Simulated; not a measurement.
**CH$_{7}$BSi: density, localisation and related maps**

The calculation's input:

```
crystal:
  periodic: [false, false, false]
  atoms:
    - {symbol: C, position_ang: [-1.591419, 1.089320, -1.227361]}
    - {symbol: B, position_ang: [-0.466613, 0.144831, -1.695948]}
    - {symbol: Si, position_ang: [-1.863420, 0.787744, 0.639040]}
    - {symbol: H, position_ang: [-0.717817, -0.977646, -2.067293]}
    - {symbol: H, position_ang: [0.691775, 0.483633, -1.631132]}
    - {symbol: H, position_ang: [-1.347038, 2.162259, -1.300699]}
    - {symbol: H, position_ang: [-2.574972, 0.888967, -1.684408]}
    - {symbol: H, position_ang: [-2.947934, 1.693393, 1.116791]}
    - {symbol: H, position_ang: [-0.621138, 1.077818, 1.410200]}
    - {symbol: H, position_ang: [-2.269335, -0.623673, 0.894299]}
basis:
  gaussian: {orbitals: def2-TZVPD}
hamiltonian: {xc: pbe0}
output: {forces: true, orbitals: {seedname: orbitals}}
```

Run with:

```sh
dft run input.yaml --threads 1 --pin off --max-ram 2610MiB --events-out events.jsonl --progress --plain --runs-dir runs
```

Geometry: B3LYP-D3(BJ)/def2-SVP.

Method: isolated molecule in a Gaussian basis; Kohn-Sham density functional theory, functional PBE0.

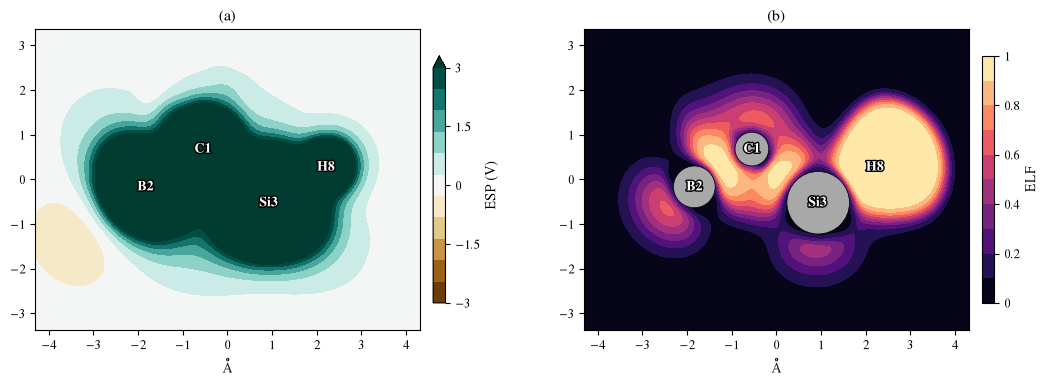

Figure 1. (a) electrostatic potential; (b) electron localisation function on the plane of atoms B2, C1 and Si3. Grey discs cover the atomic cores in the ELF map.

What does the map show?

The plane passes through C, B, Si and H nuclei. C–B (1.54 Å): the ELF peaks at about 0.95 between the atoms (a covalent bond). C–Si (1.91 Å): the ELF peaks at about 0.95 between the atoms: a covalent bond. Si–H (1.49 Å): the ELF climbs to about 1 towards the hydrogen, as it does in any bond to H. In this plane, outside the dense part of the molecule, the potential is most negative (−0.5 V) near H5, which lies off the plane.

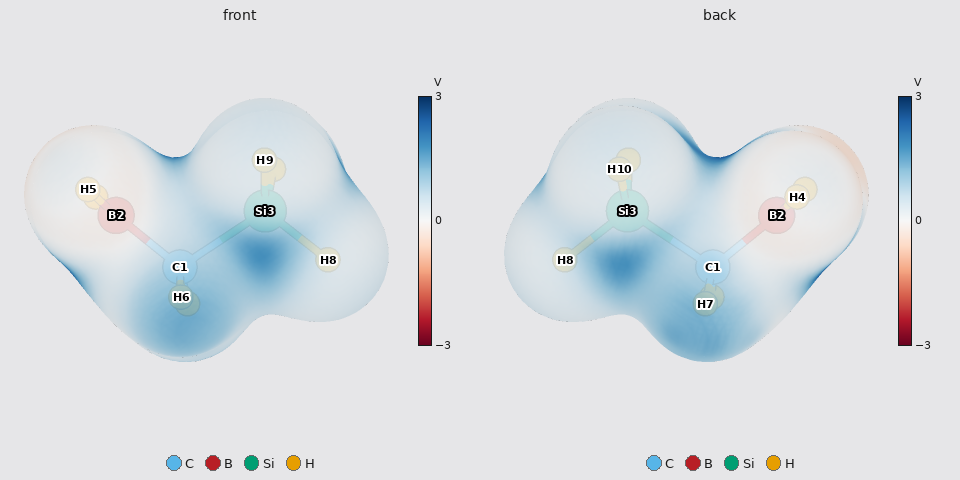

Figure 2. The molecular electrostatic potential painted on the density surface at 0.004 e/bohr³, seen from the front and from behind; the colour scale runs from red (negative) to blue (positive).

Describe the electrostatic potential map.

The most negative region (about −0.4 V) lies over H4, the most positive (about +2.4 V) over B2.

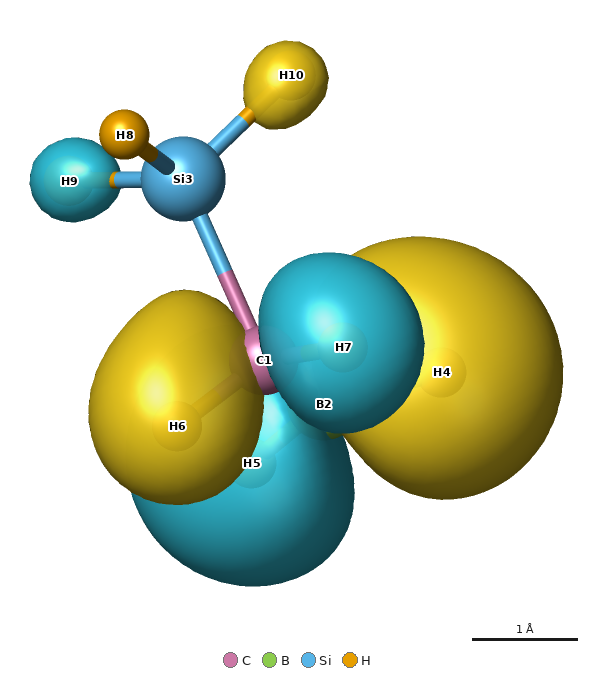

Figure 3. The HOMO−1 at ±0.08 Å⁻³ᐟ² (yellow and cyan are the two phases), seen at an oblique angle.

What is the character of this orbital?

Its weight (Hirshfeld) is mainly on B2 (about 30 %), H4 (about 20 %), H5 (about 20 %) and C1 (about 10 %). Its energy is −9.05 eV.

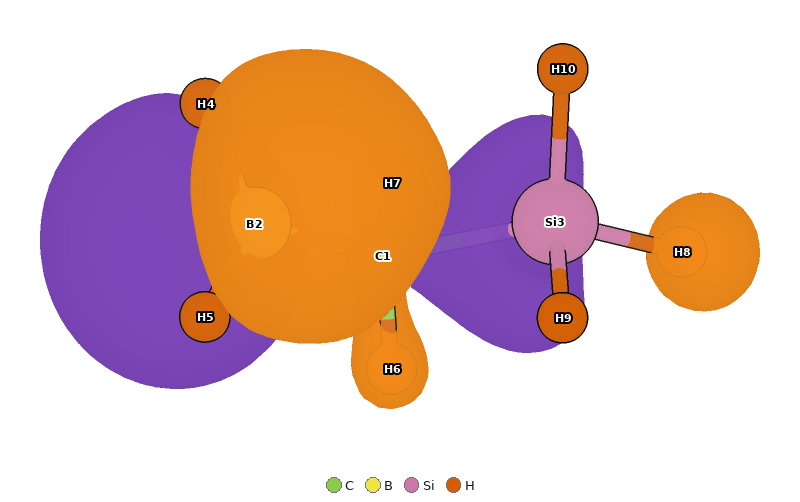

Figure 4. One frontier orbital at ±0.1 Å⁻³ᐟ² (orange and purple are the two phases), seen from one side.

Which orbital is it: HOMO or LUMO?

The LUMO, at −1.42 eV. Its weight (Hirshfeld) is mainly on B2 (about 55 %), Si3 (about 15 %), C1 (about 10 %), H4 (about 5 %) and H5 (about 5 %).

Run time: the run behind this (10 atoms in its input) needed 15 s (wall time) on one thread of AMD EPYC (Zen 3). The host was shared with other jobs. The program was a development build.
